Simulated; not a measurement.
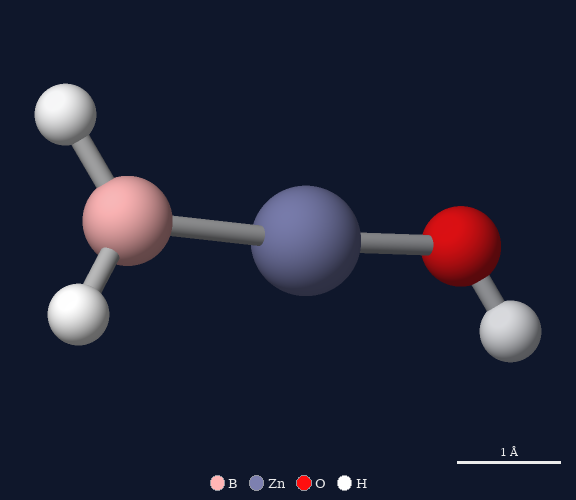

Simulated data, not a measurement (program: the program).

Every bond is drawn as one stick, whatever its order.

Count the atoms of each element.

Answer. BH3OZn, 6 atoms: 1 boron, 3 hydrogen, 1 oxygen and 1 zinc.

Count the bonded pairs by element.

Answer. 2 B–H, 1 B–Zn, 1 O–Zn, 1 O–H.

Name functional groups in it.

Answer. Among them: B–H bond.

What is its SMILES?

Answer. [BH2][Zn][OH]

Time and hardware: the PBE0-D4/def2-TZVP relaxation behind this (6 atoms in its input) took 27 s of wall time on 2 threads of Intel Xeon Platinum 8259CL. The host was shared with other jobs. The program was a development build.
